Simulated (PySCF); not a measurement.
## Excited-state calculation of C7H9OP

- system: C7H9OP, SMILES c1coc(PC2CC2)c1
- method: TDDFT CAM-B3LYP/def2-SVPD, vertical, IEF-PCM cyclohexane (non-equilibrium linear response), core orbitals frozen in the response (PySCF 2.14.0)

The geometry comes from this level: PBE0-D3(BJ)/def2-SVP. It belongs to a series of runs on one base structure; here: solvent cyclohexane.

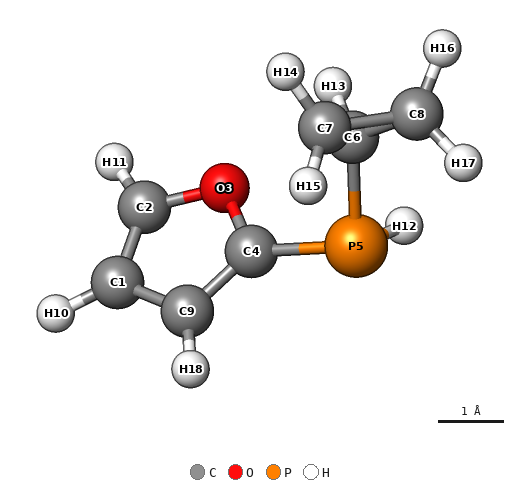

Figure 1. The structure as given in the input (ball-and-stick view, seen at a tilt; atoms are numbered from 1 in the order of the input). Bond lengths as drawn: C–C 1.36 to 1.51 Å, C–H 1.09 Å, C–O 1.34 to 1.36 Å, C–P 1.81 to 1.83 Å and H–P 1.43 Å.

The input:
```
{"job": {"kind": "uv", "xc": "CAM-B3LYP", "basis": "def2-SVPD", "solvent": "cyclohexane", "nstates": 6, "ntriplets": 0}, "charge": 0, "multiplicity": 1}
C      3.773434     1.505460    -0.417907
C      3.312593     0.447733     0.309302
O      2.198382    -0.060298    -0.244912
C      1.912677     0.671332    -1.357595
P      0.438159     0.307933    -2.347511
C     -0.846065     0.290773    -1.039558
C     -1.618589     1.558519    -0.796750
C     -2.288493     0.398438    -1.457695
C      2.858771     1.651111    -1.504369
H      4.656017     2.104520    -0.204713
H      3.666621    -0.041249     1.213912
H      0.633619    -1.105075    -2.436818
H     -0.628260    -0.324316    -0.160647
H     -1.880559     1.796065     0.237565
H     -1.377950     2.432011    -1.410545
H     -3.022865    -0.178855    -0.889806
H     -2.508086     0.475540    -2.527003
H      2.888766     2.387663    -2.304617
```

The first line tells a small driver script what to run in PySCF; the rest is the geometry in Å.

Machine: 1 CPU thread, shared host.

Launched with:
```bash
OMP_NUM_THREADS=1 python <driver script> task.json out
```

Output:
```
coarse grid: 15896 points
cycle   1  E = -687.9975515940  dE =  1.761e+00  |g| = 4.511e-01  |ddm| = 7.785e+00
cycle   2  E = -688.0048380774  dE = -7.286e-03  |g| = 4.827e-01  |ddm| = 1.320e+00
cycle   3  E = -688.0471443530  dE = -4.231e-02  |g| = 7.203e-02  |ddm| = 5.478e-01
cycle   4  E = -688.0478568774  dE = -7.125e-04  |g| = 4.034e-02  |ddm| = 1.748e-01
cycle   5  E = -688.0482305738  dE = -3.737e-04  |g| = 8.794e-03  |ddm| = 7.354e-02
cycle   6  E = -688.0482497660  dE = -1.919e-05  |g| = 2.344e-03  |ddm| = 2.572e-02
cycle   7  E = -688.0482512333  dE = -1.467e-06  |g| = 6.224e-04  |ddm| = 5.189e-03
final grid: 149944 points
cycle   8  E = -688.1620111080  dE = -4.072e-05  |g| = 3.527e-03  |ddm| = 9.956e-02
cycle   9  E = -688.1620113455  dE = -2.375e-07  |g| = 3.641e-03  |ddm| = 1.418e-02
cycle  10  E = -688.1620143088  dE = -2.963e-06  |g| = 5.357e-04  |ddm| = 4.967e-03
cycle  11  E = -688.1620143552  dE = -4.646e-08  |g| = 2.443e-04  |ddm| = 9.912e-04
cycle  12  E = -688.1620143682  dE = -1.299e-08  |g| = 5.375e-05  |ddm| = 5.457e-04
cycle  13  E = -688.1620143689  dE = -7.226e-10  |g| = 1.196e-05  |ddm| = 1.179e-04
```

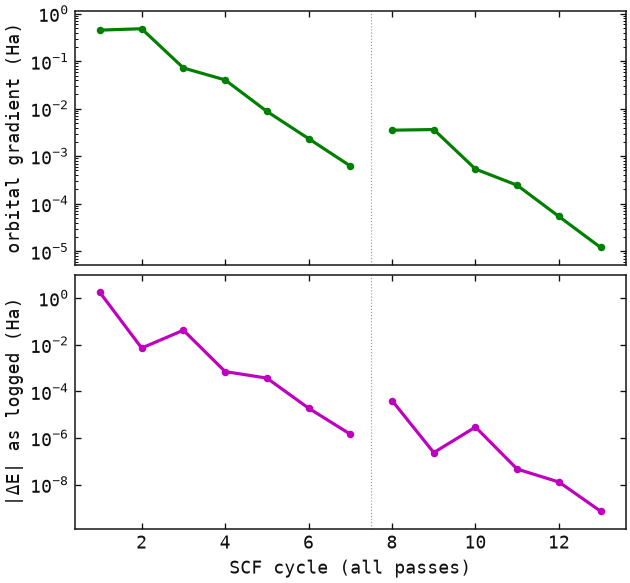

Figure 2. Convergence of the self-consistent field: orbital gradient and size of the energy change against the SCF cycle. The dotted line marks the change from a coarse to the final integration grid. The first 7 cycles use a coarse grid, the final grid takes over at cycle 8, and the field converges after 13 cycles in all.

```
converged SCF energy = -688.1620143689

Static polarisability (au): isotropic 121.484, principal 100.496 110.405 153.551

Singlet excitations
state   eV       nm        f      main configurations
  1   5.7336    216.2   0.41503   H->L 0.96
  2   6.0624    204.5   0.03269   H-1->L 0.94
  3   6.5709    188.7   0.00663   H->L+1 0.86
  4   6.8235    181.7   0.00779   H-2->L 0.61, H->L+7 0.14
  5   6.9746    177.8   0.08609   H-1->L+1 0.32, H-1->L+2 0.23, H-1->L+4 0.19
  6   7.1809    172.7   0.01436   H->L+2 0.35, H->L+3 0.23, H->L+4 0.12
```

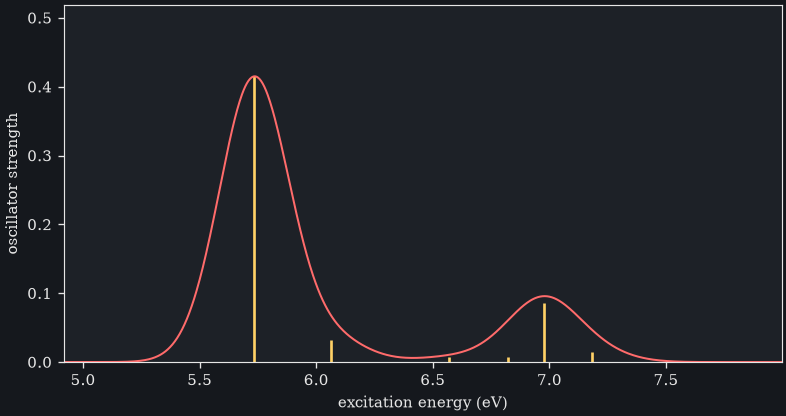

Figure 3. Computed excitations as sticks (degenerate states added up, dark ones marked on the axis), with a Gaussian envelope of 0.35 eV full width at half maximum, scaled to the tallest. Of the 6 states the lowest lies at 5.73 eV (f = 0.415); the strongest line is at 5.73 eV, or 216 nm (f = 0.415).

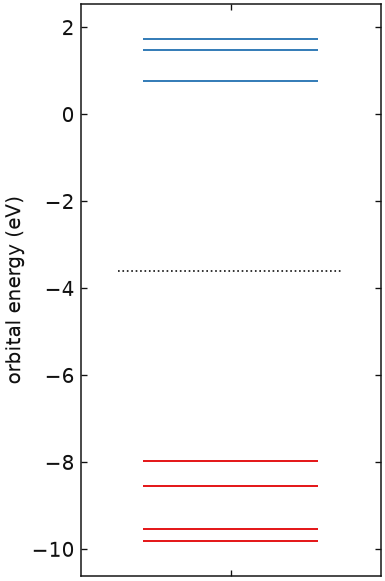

Figure 4. Orbital energies near the frontier; the dotted line parts filled from empty levels, and levels within 0.02 eV of each other stand side by side. Highest filled −7.97 eV, lowest empty 0.77 eV, 8.74 eV apart.

Key numbers:

- outcome: converged
- total energy: −688.162014 hartree
- HOMO: −7.97 eV
- LUMO: 0.77 eV
- dipole moment: 1.30 D
- mean polarisability: 121.48 a.u.
- lowest excitation: 5.73 eV
- wall time: 63 s
- peak memory: 1.4 GiB

Hardware: one thread of Arm Neoverse V1. The machine was shared with other jobs.
